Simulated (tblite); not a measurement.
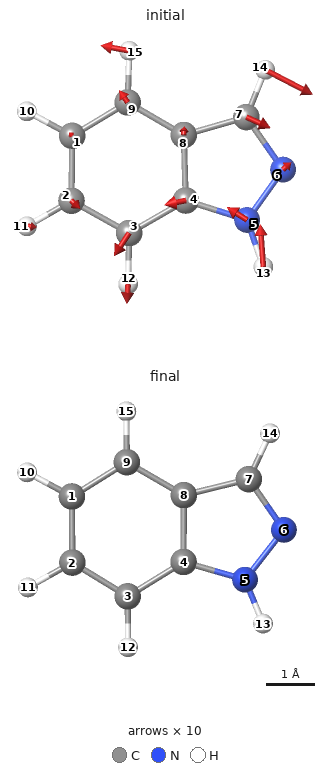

The structure of C₇H₆N₂ before (top) and after (bottom) a relaxation, at one scale. The red arrows give the displacements, 10 times their true length.

A ball-and-stick model, seen face on.

All numbers below come from GFN2-xTB geometry optimisation, gas phase in tblite 0.8.0. 

**Summarise the run.**

H14 moves most after the best rigid fit: 0.11 Å. By element the largest moves are H 0.11 Å, C 0.06 Å, N 0.05 Å. Some distances before and after: N6–C7 1.359 → 1.308 Å, N5–H13 1.053 → 1.006 Å, C7–C8 1.382 → 1.420 Å, C2–C3 1.403 → 1.375 Å. Bond angles that change, for instance: N6–N5–H13 125.3° → 119.8°, C4–N5–N6 107.9° → 111.8°, C2–C3–C4 120.9° → 117.0°. Over 21 geometry steps the energy falls by 8.16 kcal/mol.
